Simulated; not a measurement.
CH$_{3}$BI (doublet)

Input file:

```
crystal:
  periodic: [false, false, false]
  atoms:
    - symbol: C
      position_ang: [-0.372269, -0.558715, -0.591764]
    - symbol: B
      position_ang: [-0.126881, -0.774846, 0.888495]
    - symbol: I
      position_ang: [-0.727224, -2.609830, 1.790366]
    - symbol: H
      position_ang: [-0.848794, -1.302987, -1.238261]
    - symbol: H
      position_ang: [-0.078169, 0.370973, -1.092825]
    - symbol: H
      position_ang: [0.394448, 0.027415, 1.618249]
basis:
  gaussian:
    orbitals: def2-TZVPD
total_charge: 0
magnetization:
  spin_polarized: true
  initial_magnetization: 1
hamiltonian:
  xc: {name: PBE0}
output:
  forces: true
  orbitals: {seedname: orbitals}
```

Command:

```sh
dft run input.yaml --threads 1 --pin off --max-ram 2610MiB --events-out events.jsonl --progress --plain --runs-dir runs
```

Geometry: PBE0-D3(BJ)/def2-SVP; core potentials replace the inner electrons of I.

The calculation used isolated molecule in a Gaussian basis; Kohn-Sham density functional theory, functional PBE0.

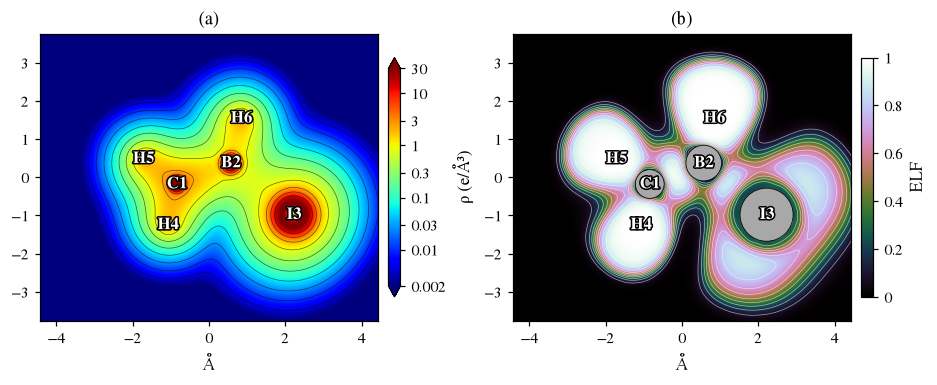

Figure 1. (a) electron density; (b) electron localisation function on the molecular plane. Grey discs cover the atomic cores in the ELF map.

Question: Interpret the plot.

Answer: Atoms in the plane: C, B, I and H. C–B (1.52 Å): the density is about 1.6 e/Å³ at the midpoint; the ELF peaks at about 1 between the atoms (a covalent bond). B–I (2.13 Å): ρ is about 0.87 e/Å³ halfway, with its minimum of 0.76 e/Å³ about 0.8 Å from B; the ELF peaks at about 0.90 between the atoms (localised, covalent bonding). C–H (1.09 Å): the density is about 2 e/Å³ at the midpoint; the ELF climbs to about 1 towards the hydrogen, as it does in any bond to H; a covalent bond by its length. B–H (1.20 Å): ρ is about 1.3 e/Å³ halfway; the ELF climbs to about 1 towards the hydrogen: a covalent bond by its length. The ELF also peaks beside I3, away from the bonds: non-bonding electrons, paired or unpaired.

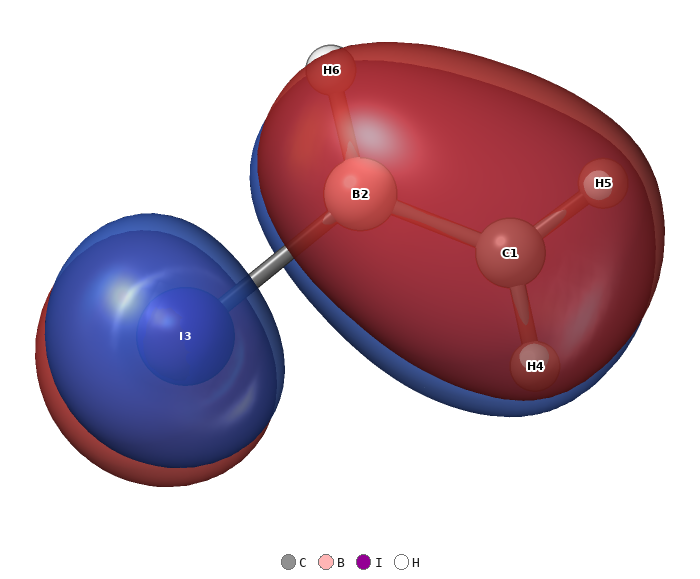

Figure 2. The LUMO (β) at ±0.06 Å⁻³ᐟ² (red and blue are the two phases), seen across its widest extent.

Question: What is the character of this orbital?

Answer: Its weight (Hirshfeld) is mainly on C1 (about 45 %), B2 (about 30 %) and I3 (about 15 %); it changes sign across the molecular plane (π type); π-bonding across C1–B2; π-antibonding (a node) across B2–I3. Its energy is −3.94 eV.

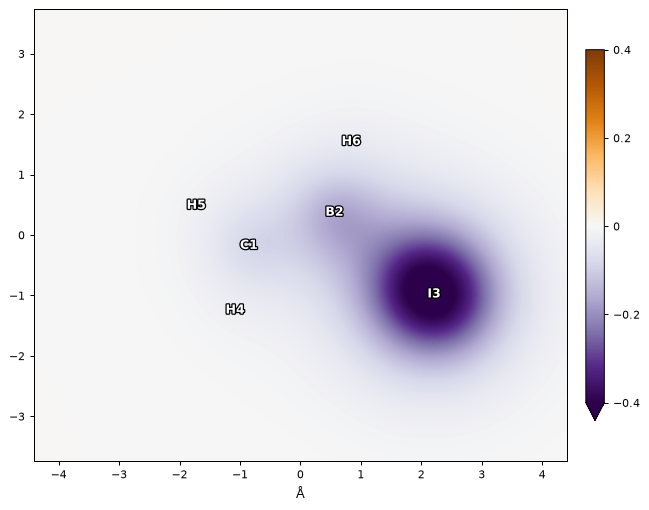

Figure 3. The HOMO−1 (β) on a plane 0.8 Å above the molecular plane (values in Å⁻³ᐟ²; the overall sign is arbitrary).

Question: Describe this orbital and give its energy.

Answer: It lies mainly on I3 (about 80 %) and B2 (about 15 %); it changes sign across the molecular plane (π type). Its energy is −8.04 eV.

Time and hardware: the run behind this (6 atoms in its input) took 9.6 s (wall time) on one thread of Arm Neoverse V1. The host was shared, so the time is rough. The program was a development build.
